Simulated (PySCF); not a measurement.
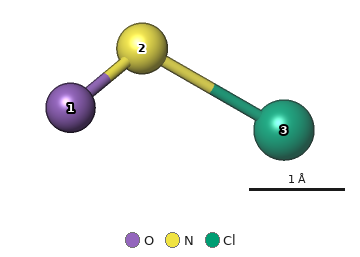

*The input geometry (ball-and-stick view, seen at a tilt; atoms are numbered from 1 in the order of the input).*

Run report: NClO, NMR shielding calculation

- system: NClO (Nitrosyl chloride)
- method: GIAO PBE0/pcSseg-1 NMR shielding, non-relativistic, gas phase (PySCF 2.14.0)

The geometry comes from this level: GFN2-xTB. Figures and captions count atoms from 1; the log counts them from 0 in places.

**The input**
```
{"job": {"kind": "nmr", "xc": "PBE0", "basis": "pcSseg-1"}, "charge": 0, "multiplicity": 1}
O     -1.123100    -0.299655    -0.002362
N     -0.263687     0.484191    -0.012094
Cl     1.398268    -0.187074     0.001902
```

The first line tells a small driver script what to run in PySCF; the rest is the geometry in Å.

Machine: 1 CPU thread, shared host.

Run as:
```bash
OMP_NUM_THREADS=1 python <driver script> task.json out
```

**What the program printed**
```
coarse grid: 3776 points
cycle   1  E = -589.6165471253  dE =  4.668e-01  |g| = 7.620e-01  |ddm| = 1.879e+00
cycle   2  E = -589.2068569990  dE =  4.097e-01  |g| = 1.705e+00  |ddm| = 1.230e+00
cycle   3  E = -589.7327619566  dE = -5.259e-01  |g| = 1.137e-01  |ddm| = 7.915e-01
cycle   4  E = -589.7311623273  dE =  1.600e-03  |g| = 1.465e-01  |ddm| = 2.224e-01
cycle   5  E = -589.7361063356  dE = -4.944e-03  |g| = 8.776e-03  |ddm| = 1.302e-01
cycle   6  E = -589.7361244348  dE = -1.810e-05  |g| = 1.372e-03  |ddm| = 7.797e-03
cycle   7  E = -589.7361252112  dE = -7.765e-07  |g| = 4.135e-04  |ddm| = 2.410e-03
final grid: 33952 points
cycle   8  E = -589.7614745043  dE =  1.086e-05  |g| = 1.291e-02  |ddm| = 1.092e-02
cycle   9  E = -589.7613250285  dE =  1.495e-04  |g| = 3.155e-02  |ddm| = 2.125e-02
cycle  10  E = -589.7615020930  dE = -1.771e-04  |g| = 1.255e-03  |ddm| = 1.658e-02
cycle  11  E = -589.7615023830  dE = -2.900e-07  |g| = 7.510e-04  |ddm| = 1.862e-03
cycle  12  E = -589.7615025201  dE = -1.371e-07  |g| = 4.329e-05  |ddm| = 7.034e-04
cycle  13  E = -589.7615025206  dE = -5.200e-10  |g| = 1.330e-05  |ddm| = 4.928e-05
```

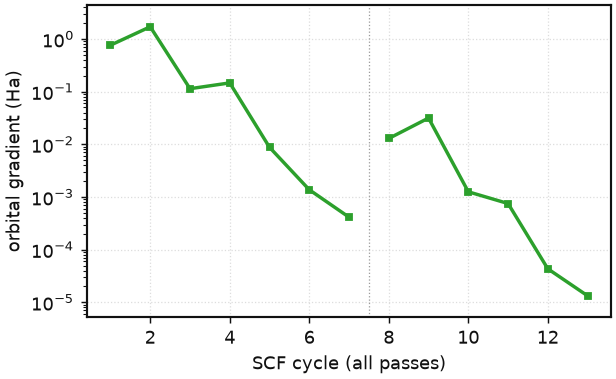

*Convergence of the self-consistent field: orbital gradient against the SCF cycle. The dotted line marks the change from a coarse to the final integration grid.*

The first 7 cycles use a coarse grid, the final grid takes over at cycle 8, and the field converges after 13 cycles in all.

```
converged SCF energy = -589.7615025206

GIAO shielding tensors (ppm)
atom      isotropic    diamagn.    paramagn.     s11        s22        s33       span
  0 O     -963.645     398.230   -1361.875  -2373.516   -651.135    133.717   2507.233
  1 N     -489.541     306.267    -795.808  -1177.649   -198.259    -92.716   1084.933
  2 Cl    -420.124    1144.648   -1564.772  -1911.996    -88.068    739.693   2651.690
```

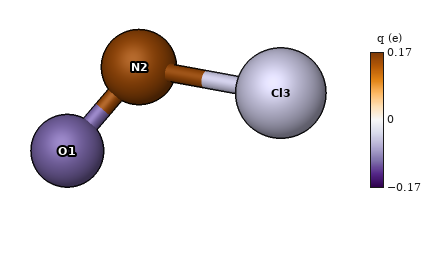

*IAO charges, as the colour of each atom (ball-and-stick view, seen at a tilt; atoms are numbered from 1 in the order of the input).*

By element: O −0.11, N +0.16 and Cl −0.05 e.

**Summary**

```tsv
quantity	value
outcome	converged
total energy	−589.761503 hartree
HOMO	−8.54 eV
LUMO	−3.53 eV
dipole moment	0.45 D
isotropic shielding, O	−963.6 ppm
isotropic shielding, N	−489.5 ppm
isotropic shielding, Cl	−420.1 ppm
wall time	2.4 s
peak memory	0.28 GiB
```
